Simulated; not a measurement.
System: CH₆FOSi (charge −1).

The calculation's input:

```
crystal:
  periodic: [false, false, false]
  atoms:
    - {symbol: F, position_ang: [0.217065, -0.700782, -1.446136]}
    - {symbol: C, position_ang: [-1.172180, 0.977832, 0.001927]}
    - {symbol: O, position_ang: [-0.148494, 0.385563, 0.733050]}
    - {symbol: Si, position_ang: [0.965571, -0.761579, 0.121172]}
    - {symbol: H, position_ang: [-0.803283, 1.550474, -0.860417]}
    - {symbol: H, position_ang: [-1.715520, 1.669499, 0.662924]}
    - {symbol: H, position_ang: [-1.892379, 0.246885, -0.391448]}
    - {symbol: H, position_ang: [1.600473, -0.778312, 1.547526]}
    - {symbol: H, position_ang: [2.273929, -0.334558, -0.528839]}
    - {symbol: H, position_ang: [0.674919, -2.255119, 0.160141]}
basis:
  gaussian: {orbitals: "def2-TZVPPD.json"}
total_charge: -1
hamiltonian: {xc: pbe0, dispersion: d4}
output: {orbitals: {seedname: orbitals}}
```

Launched as:

```sh
dft run in.yaml --threads 4 --pin off --events-out ev --progress --plain --max-ram 9574MiB
```

Geometry: PBE0-D4/def2-TZVPD.

Method: RKS PBE0-D4/def2-TZVPPD.

> What will maps of the electron density and electron localisation function show?

C–O (1.39 Å): ρ at the midpoint is about 2.1 e/Å³, with its minimum of 1.9 e/Å³ about 0.5 Å from C; the ELF peaks at about 0.85 between the atoms: a shared but strongly polarised pair.
Si–O (1.71 Å): ρ is about 1 e/Å³ halfway; the ELF peaks at about 0.85 between the atoms, as expected for a polar covalent bond.
Si–F (1.74 Å): ρ is about 0.83 e/Å³ halfway; the ELF peaks at about 0.85 in the valence shell of F, 0.6 Å from its nucleus, and is about 0.50 at the midpoint.
C–H (1.10 Å): ρ is about 2 e/Å³ halfway; the ELF climbs to about 1 towards the hydrogen, as it does in any bond to H; a covalent bond by its length.

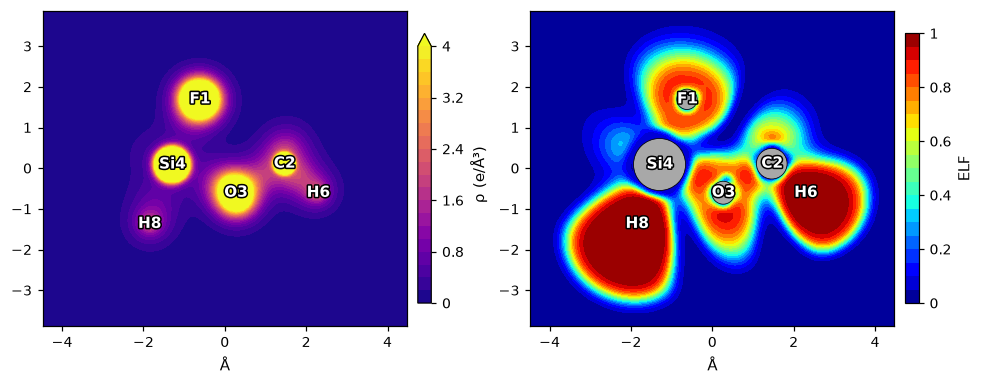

Computed electron density and electron localisation function on the plane of atoms C2, O3 and Si4, in this order. Grey discs cover the atomic cores in the ELF map. 

Time and hardware: the PBE0-D4/def2-TZVPPD run behind this (10 atoms in its input) took 2.3 s on 4 threads of Intel Xeon Platinum 8488C. The host was shared, and the program was a development build.
